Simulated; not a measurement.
# How the atoms of SiTe₂ vibrate

A single layer of SiTe₂ with a hexagonal cell, 3.2 Å from its lowest to its highest nuclei, a = 3.740 Å in the plane. Drawn are two of the zone-centre modes. The arrows give direction and relative size of each atom's displacement. Modes computed with PBEsol by linear response (a plane-wave cutoff of 420 eV and 15 × 15 × 1 k-points).

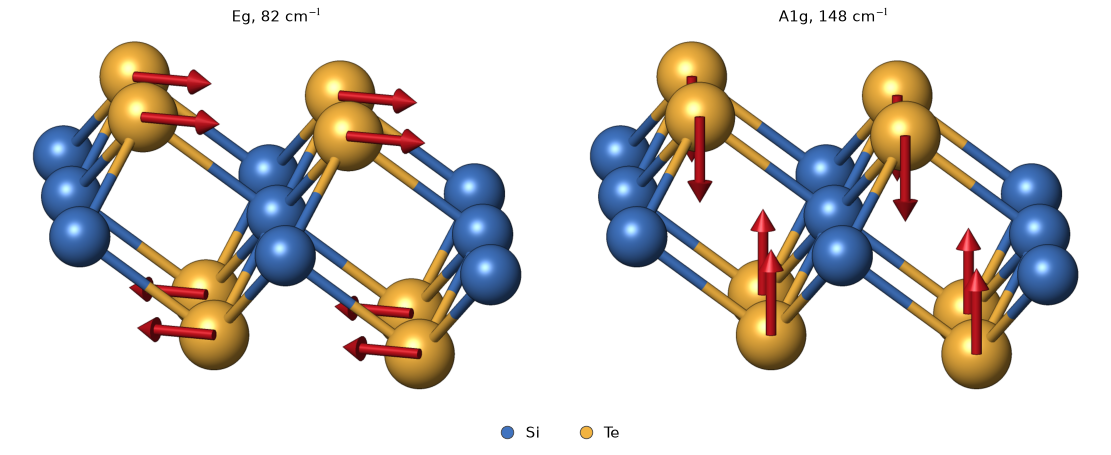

The Eg mode at 82 cm⁻¹ is twofold, so the motion can also point elsewhere; in it only Te atoms move. The A1g mode at 148 cm⁻¹: only Te atoms move.

Cost of the run (DFPT phonons, PBEsol, SiTe2, 3 atoms, k-mesh 15×15×1, cutoff 420 eV): 41 s of wall time on 8 threads of Arm Neoverse V2, shared host.
